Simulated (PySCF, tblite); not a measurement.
**C5H16GaN: geometry, infrared bands and NMR shifts**

What infrared bands and NMR shifts should C5H16GaN (`[CH3][Ga@H-]([NH3+])[C](C)(C)C`) show?

Computed with tblite 0.8.0 and PySCF 2.14.0, with density-fitted response routines of our own, on a single molecule in the gas phase. Atoms are numbered from 0 throughout.

**1. The molecule as given**

23 atoms, charge 0, multiplicity 1; geometry from: force field or distance geometry start.

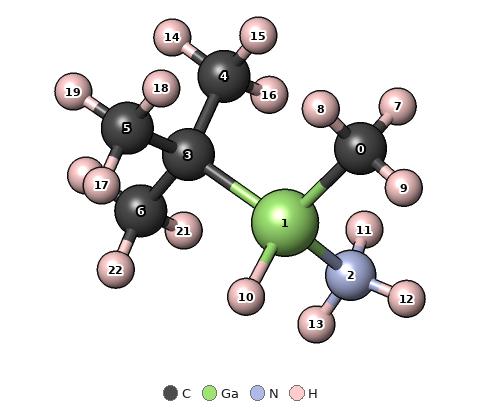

The starting geometry (carbon dark grey, gallium green, nitrogen light blue, hydrogen pink), atoms numbered; sticks join atoms by distance.

**2. Optimising the geometry with GFN2-xTB**

Job settings and geometry (Å):

```
{"job": {"kind": "relax", "xc": "GFN2-xTB", "basis": "xTB"}, "charge": 0, "multiplicity": 1}
C      1.339400     2.155700     0.166900
Ga     1.044800     0.220600     0.533400
N      2.298800    -0.814100    -0.483800
C     -0.849600    -0.312500     0.066100
C     -1.176200     0.163300    -1.337900
C     -1.812000     0.325900     1.082700
C     -0.962700    -1.846500     0.143800
H      1.376700     2.323500    -0.924800
H      0.498900     2.742200     0.599300
H      2.282700     2.485300     0.628900
H      1.300300    -0.063600     2.106200
H      2.003600    -0.810200    -1.490800
H      3.240800    -0.398800    -0.390400
H      2.312900    -1.796200    -0.143500
H     -2.212700    -0.117300    -1.626700
H     -1.096500     1.272400    -1.396500
H     -0.470700    -0.277100    -2.077800
H     -1.568200    -0.012300     2.117900
H     -1.726000     1.437100     1.053400
H     -2.853500     0.047100     0.867500
H     -2.003500    -2.168500    -0.080900
H     -0.276500    -2.325400    -0.580600
H     -0.695600    -2.203700     1.177800
```

Command:

```bash
$ OMP_NUM_THREADS=1 python probes_run.py task.json out
```

The driver reads the jobs from task.json and runs them one after another.

Standard output:

```text
step      E/eV     max force
  0    -623.82409    2.690
  1    -624.02828    1.931
  2    -624.16906    0.902
  3    -624.22040    0.513
  4    -624.26475    0.549
  5    -624.28974    0.453
  6    -624.31798    0.437
  7    -624.33909    0.427
  8    -624.35451    0.291
  9    -624.36430    0.219
 10    -624.37468    0.223
 11    -624.38432    0.223
 12    -624.39020    0.194
 13    -624.39387    0.154
 14    -624.39774    0.138
 15    -624.40224    0.146
 16    -624.40623    0.119
 17    -624.40865    0.095
 18    -624.41001    0.079
 19    -624.41120    0.084
 20    -624.41260    0.094
 21    -624.41415    0.083
 22    -624.41590    0.107
 23    -624.41801    0.112
 24    -624.42038    0.164
 25    -624.42235    0.133
 26    -624.42347    0.069
 27    -624.42409    0.066
 28    -624.42471    0.075
 29    -624.42549    0.081
 30    -624.42636    0.088
 31    -624.42731    0.100
 32    -624.42833    0.079
 33    -624.42933    0.105
 34    -624.43011    0.079
 35    -624.43069    0.077
 36    -624.43121    0.084
 37    -624.43180    0.082
 38    -624.43243    0.090
 39    -624.43303    0.063
 40    -624.43358    0.077
 41    -624.43416    0.084
 42    -624.43474    0.067
 43    -624.43522    0.046
 44    -624.43560    0.042
 45    -624.43600    0.058
 46    -624.43649    0.084
 47    -624.43695    0.075
 48    -624.43722    0.033
 49    -624.43736    0.029
 50    -624.43749    0.036
 51    -624.43771    0.057
 52    -624.43801    0.057
 53    -624.43837    0.058
 54    -624.43876    0.069
 55    -624.43922    0.064
 56    -624.43975    0.068
 57    -624.44026    0.074
 58    -624.44060    0.056
 59    -624.44076    0.024
 60    -624.44087    0.029
 61    -624.44098    0.034
 62    -624.44113    0.055
 63    -624.44133    0.060
 64    -624.44157    0.045
 65    -624.44181    0.039
 66    -624.44202    0.032
 67    -624.44220    0.043
 68    -624.44237    0.043
 69    -624.44254    0.035
 70    -624.44269    0.021
 71    -624.44279    0.016
 72    -624.44284    0.012
 73    -624.44287    0.012
 74    -624.44290    0.011
 75    -624.44294    0.013
 76    -624.44299    0.017
 77    -624.44305    0.019
 78    -624.44312    0.016
 79    -624.44320    0.022
 80    -624.44329    0.025
 81    -624.44338    0.021
 82    -624.44343    0.016
 83    -624.44345    0.013
 84    -624.44347    0.012
 85    -624.44350    0.013
 86    -624.44354    0.021
 87    -624.44359    0.020
 88    -624.44363    0.014
 89    -624.44366    0.013
 90    -624.44369    0.013
 91    -624.44372    0.017
 92    -624.44375    0.013
 93    -624.44378    0.009
```

Along the way: (not every step is listed)

```tsv
step	energy from step 0 (eV)	largest force (eV/Å)
0	0.0000	2.6901
1	-0.2042	1.9308
2	-0.3450	0.9022
3	-0.3963	0.5127
4	-0.4407	0.5491
5	-0.4657	0.4529
6	-0.4939	0.4371
7	-0.5150	0.4273
8	-0.5304	0.2909
16	-0.5821	0.1194
24	-0.5963	0.1640
32	-0.6042	0.0792
40	-0.6095	0.0774
48	-0.6131	0.0333
56	-0.6157	0.0681
64	-0.6175	0.0452
72	-0.6188	0.0119
80	-0.6192	0.0246
88	-0.6195	0.0136
89	-0.6196	0.0128
90	-0.6196	0.0128
91	-0.6196	0.0169
92	-0.6197	0.0130
93	-0.6197	0.0086
```

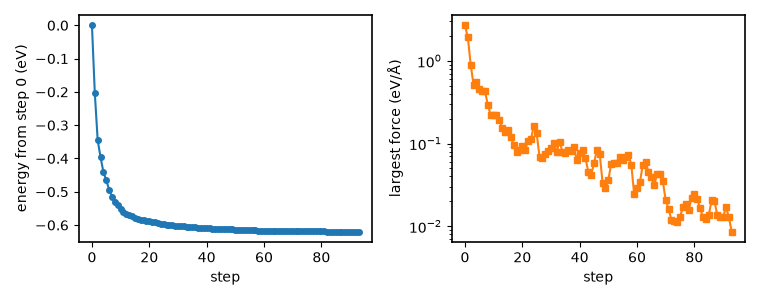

Energy and force, step by step.

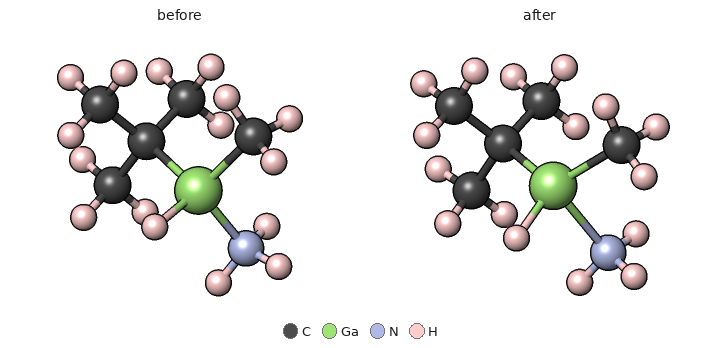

The geometry before (left) and after (right).

Close pairs (by a distance rule), those that changed most:

```tsv
bond	before (Å)	after (Å)	change (Å)
Ga1–N2	1.918	2.223	+0.305
Ga1–C3	2.023	2.070	+0.048
C0–Ga1	1.991	2.030	+0.039
C6–H22	1.126	1.093	-0.033
N2–H11	1.049	1.017	-0.032
Ga1–H10	1.619	1.587	-0.032
C5–H17	1.116	1.093	-0.023
N2–H13	1.039	1.017	-0.023
```

The end geometry stands in the next job.

**3. Harmonic vibrations with GFN2-xTB**

Job settings and geometry (Å):

```
{"job": {"kind": "ir", "xc": "GFN2-xTB", "basis": "xTB"}, "charge": 0, "multiplicity": 1}
C      1.572261     2.279342     0.191176
Ga     0.889786     0.431184     0.682178
N      2.332617    -0.772699    -0.505286
C     -0.941662    -0.320085     0.075879
C     -1.313762     0.104513    -1.345033
C     -1.990145     0.235837     1.047901
C     -0.959477    -1.848484     0.176213
H      1.578023     2.430595    -0.893541
H      0.957820     3.078255     0.614732
H      2.592926     2.443578     0.552407
H      1.395031    -0.203457     2.045832
H      2.223009    -0.683019    -1.512314
H      3.274523    -0.479146    -0.257341
H      2.229460    -1.752415    -0.252841
H     -2.314563    -0.240882    -1.614256
H     -1.294676     1.192308    -1.429411
H     -0.607025    -0.304900    -2.070291
H     -1.727705    -0.037275     2.073542
H     -2.025715     1.326592     0.986038
H     -2.987442    -0.155194     0.829451
H     -1.970911    -2.240554     0.045655
H     -0.321957    -2.297443    -0.588961
H     -0.595170    -2.159668     1.158349
```

Standard output:

```text
mode    cm-1     km/mol
  1      22.9      4.26
  2      78.3      5.45
  3      82.3      1.91
  4      95.6      0.20
  5     104.4      3.76
  6     111.5      0.72
  7     156.6      0.59
  8     178.4      3.05
  9     222.1      0.00
 10     242.5      0.72
 11     249.1      5.01
 12     260.4     36.06
 13     275.8      2.62
 14     326.5     43.51
 15     361.9     14.81
 16     372.3      6.03
 17     386.4     30.76
 18     489.3     10.57
 19     523.6     63.67
 20     528.4    173.38
 21     538.3     93.41
 22     614.9    166.57
 23     669.2    308.77
 24     848.5      4.48
 25     953.2      0.02
 26     963.0      0.87
 27     964.9      0.60
 28    1018.2      2.78
 29    1020.4      3.85
 30    1188.7    218.61
 31    1197.1     52.71
 32    1204.5      1.16
 33    1217.9      1.23
 34    1303.1      3.55
 35    1392.6      0.44
 36    1396.0      0.77
 37    1415.4      1.31
 38    1464.1      3.28
 39    1477.2      6.28
 40    1485.7      0.75
 41    1487.6      1.60
 42    1490.9     20.78
 43    1492.9      8.64
 44    1495.1      8.52
 45    1504.4     23.82
 46    1505.4      2.44
 47    1507.6      5.52
 48    1537.0    595.44
 49    2919.1     54.43
 50    2921.8     58.33
 51    2945.2     24.43
 52    2948.6     12.68
 53    2950.4     29.86
 54    2952.9     14.40
 55    2958.4     38.90
 56    2959.5    207.79
 57    2961.6     18.18
 58    2965.3     69.27
 59    2970.3    114.26
 60    2982.8     38.81
 61    3367.7     29.54
 62    3389.3      8.80
 63    3393.6      7.92
```

The strongest bands and the atoms that carry them (share of the mass-weighted mode):

```tsv
cm⁻¹	km/mol	atoms
528	173.4	C0 20 %, Ga1 15 %, H10 14 %, H7 11 %
538	93.4	H10 68 %
615	166.6	H8 41 %, C0 16 %, H7 16 %, H9 12 %
669	308.8	H10 38 %, H9 22 %, H7 20 %, C0 14 %
1189	218.6	H12 22 %, H13 22 %, H11 21 %, N2 12 %
1537	595.4	H10 90 %
2960	207.8	H14 39 %, H20 17 %, H16 16 %, H21 10 %
2970	114.3	H21 34 %, H20 23 %, H16 19 %
```

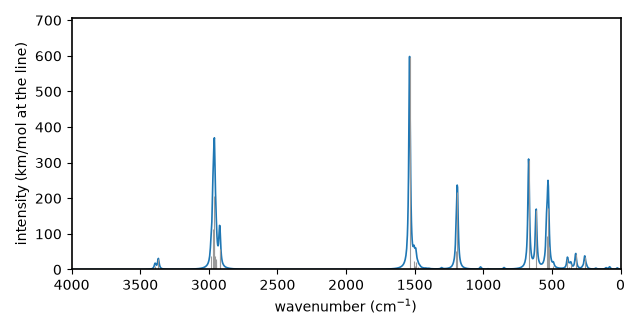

The infrared spectrum from these modes, unscaled. Lines are broadened to a width of 14 cm⁻¹ (Lorentzian).

**4. NMR shieldings: PBE0/pcSseg-1**

Settings changed since step 3:

```diff
@@ -1,2 +1,2 @@
-{"job": {"kind": "ir", "xc": "GFN2-xTB", "basis": "xTB"}, "charge": 0, "multiplicity": 1}
+{"job": {"kind": "nmr", "xc": "PBE0", "basis": "pcSseg-1"}, "charge": 0, "multiplicity": 1}
 C      1.572261     2.279342     0.191176
```

Level: GIAO PBE0/pcSseg-1 NMR shielding, non-relativistic, gas phase.

Standard output:

```text
coarse grid: 77992 points
cycle   1  E = -2178.8388462921  dE = -3.801e-01  |g| = 1.065e+00  |ddm| = 4.036e+00
cycle   2  E = -2178.7612438952  dE =  7.760e-02  |g| = 1.247e+00  |ddm| = 1.469e+00
cycle   3  E = -2178.9809160100  dE = -2.197e-01  |g| = 1.009e-01  |ddm| = 9.098e-01
cycle   4  E = -2178.9825726137  dE = -1.657e-03  |g| = 4.270e-02  |ddm| = 1.265e-01
cycle   5  E = -2178.9830026666  dE = -4.301e-04  |g| = 8.909e-03  |ddm| = 4.327e-02
cycle   6  E = -2178.9830230395  dE = -2.037e-05  |g| = 2.050e-03  |ddm| = 1.172e-02
cycle   7  E = -2178.9830240329  dE = -9.934e-07  |g| = 6.308e-04  |ddm| = 2.473e-03
final grid: 166280 points
cycle   8  E = -2178.9829890124  dE = -6.821e-08  |g| = 7.598e-04  |ddm| = 3.225e-03
cycle   9  E = -2178.9829889313  dE =  8.107e-08  |g| = 9.397e-04  |ddm| = 1.561e-03
cycle  10  E = -2178.9829891520  dE = -2.207e-07  |g| = 8.893e-05  |ddm| = 9.249e-04
cycle  11  E = -2178.9829891538  dE = -1.817e-09  |g| = 9.915e-06  |ddm| = 8.535e-05
cycle  12  E = -2178.9829891538  dE = -1.364e-11  |g| = 2.880e-06  |ddm| = 1.560e-05
converged SCF energy = -2178.9829891538

GIAO shielding tensors (ppm)
atom      isotropic    diamagn.    paramagn.     s11        s22        s33       span
  0 C      196.117     251.875     -55.758    191.427    196.346    200.579      9.153
  1 Ga    1419.751    2640.216   -1220.465   1325.362   1390.681   1543.208    217.846
  2 N      241.227     318.188     -76.962    226.094    245.604    251.981     25.887
  3 C      161.277     246.839     -85.562    156.456    162.174    165.202      8.746
  4 C      154.999     248.765     -93.766    139.869    141.200    183.927     44.058
  5 C      156.409     248.740     -92.331    137.470    146.007    185.749     48.279
  6 C      153.897     249.259     -95.362    135.053    142.008    184.629     49.576
  7 H       32.024      32.079      -0.055     27.178     29.899     38.996     11.819
  8 H       31.799      30.932       0.867     26.373     29.034     39.991     13.618
  9 H       31.903      30.005       1.897     26.823     28.743     40.142     13.319
 10 H       26.996      31.107      -4.110     21.386     22.496     37.108     15.722
 11 H       30.120      31.749      -1.629     23.920     26.780     39.660     15.741
 12 H       30.088      29.729       0.359     23.199     26.338     40.727     17.528
 13 H       29.761      31.315      -1.554     22.555     27.093     39.635     17.080
 14 H       30.811      32.097      -1.285     27.359     27.951     37.123      9.764
 15 H       30.166      32.725      -2.559     25.269     29.214     36.015     10.746
 16 H       30.684      33.260      -2.576     26.048     29.587     36.418     10.370
 17 H       30.245      31.629      -1.384     25.516     28.584     36.636     11.120
 18 H       30.399      31.968      -1.569     25.249     29.228     36.719     11.470
 19 H       31.024      31.570      -0.546     27.618     28.036     37.418      9.800
 20 H       30.859      31.964      -1.105     27.326     28.115     37.135      9.809
 21 H       30.861      33.284      -2.424     26.078     30.036     36.468     10.390
 22 H       30.021      32.269      -2.248     25.520     28.497     36.046     10.526
```

Run time: 57 s. Hardware: 1 thread of Arm Neoverse V1, shared host; peak memory 0.99 GiB.

The references, computed at this level on geometries of the same kind, shield at (ppm): ¹H TMS 31.72, ¹³C TMS 186.9, ¹⁵N NH3 267.7. Their shielding less the atom's gives the shift. The references are single molecules in the gas phase, so shifts against H2O, NH3, PH3, H3PO4 or CFCl3 are not on the usual liquid scales and can be off by tens of ppm. Atoms listed in one row are averaged.

```tsv
atoms	environment	σ (ppm)	δ (ppm)
C4, C5, C6	methyl carbon	155.1	31.8
C3	fully substituted sp3 carbon bonded to Ga	161.3	25.6
C0	methyl carbon bonded to Ga	196.1	-9.2
H10	hydrogen on a Ga bonded to 2 C, N	27.00	4.72
H11, H12, H13	hydrogen on a donor nitrogen of a Lewis adduct	29.99	1.73
H14, H15, H16, H17, H18 and 4 more	hydrogen on a methyl carbon	30.56	1.15
H7, H8, H9	hydrogen on a methyl carbon bonded to Ga	31.91	-0.19
Ga1	Ga bonded to 2 C, N, H	1420	–
N2	donor nitrogen of a Lewis adduct	241.2	26.5
```

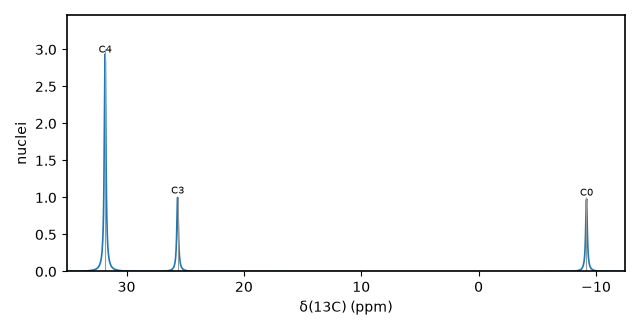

¹³C lines at the computed shifts, without couplings. Lines are broadened to a width of 0.16 ppm (Lorentzian).

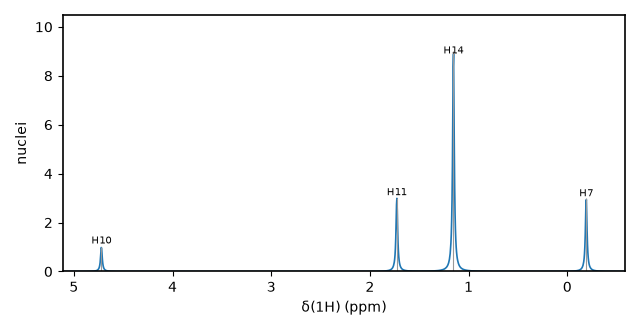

¹H lines at the computed shifts, without couplings. Lines are broadened to a width of 0.02 ppm (Lorentzian).

Charges from the same density, by scheme (e):

```tsv
atoms	Mulliken	IAO	Hirshfeld	ESP fit
C0	-0.67	-0.72	-0.26	-0.72
Ga1	0.74	0.53	0.34	0.59
N2	-0.49	-0.58	-0.17	-0.62
C3	-0.84	-0.20	-0.08	0.50
C4, C5, C6	-0.17	-0.40	-0.13	-0.48
```

Hirshfeld charges:

C0 -0.26; Ga1 0.34; N2 -0.17; C3 -0.08; C4 -0.13; C5 -0.13; C6 -0.13; H7 0.01; H8 0.02; H9 0.02; H10 -0.18; H11 0.15; H12 0.15; H13 0.15; H14 0.03; H15 0.03; H16 0.02; H17 0.03; H18 0.03; H19 0.03; H20 0.03; H21 0.02; H22 0.03

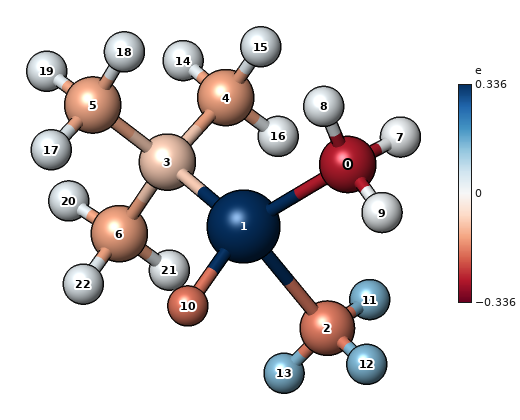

Hirshfeld charges, as colours on the atoms.

Mayer bond orders: C0–Ga1 0.89, Ga1–N2 0.27, Ga1–C3 0.71, C3–C4 1.01, C3–C5 1.02, C3–C6 1.01.

**5. Results**

```
                                                               quantity                        value
                              strongest single infrared mode (GFN2-xTB)        1537 cm⁻¹, 595 km/mol
                                           zero-point energy (GFN2-xTB)               121.5 kcal/mol
¹³C shifts against TMS (PBE0/pcSseg-1, means over atoms taken as alike)         31.8, 25.6, -9.2 ppm
 ¹H shifts against TMS (PBE0/pcSseg-1, means over atoms taken as alike)  4.72, 1.73, 1.15, -0.19 ppm
                                 ¹⁵N shifts against NH3 (PBE0/pcSseg-1)                     26.5 ppm
                                       shieldings of Ga (PBE0/pcSseg-1)               Ga1 1419.8 ppm
```

**Reading.** Over 93 steps the energy fell by 0.620 eV; of the close pairs, Ga1–N2 changed most, 1.918 to 2.223 Å. No mode is imaginary among the 63: a minimum at this level. The strongest single mode, at 1537 cm⁻¹, moves mainly H10. GFN2-xTB is a fitted tight-binding method: band positions and strengths are rough. Its intensities can rank the bands wrongly. At PBE0/pcSseg-1: Shielding is most anisotropic at Ga1 (span 218 ppm, paramagnetic term -1220 ppm). Spin-orbit coupling is left out, which matters for shieldings and couplings at and beside the heavy atoms.
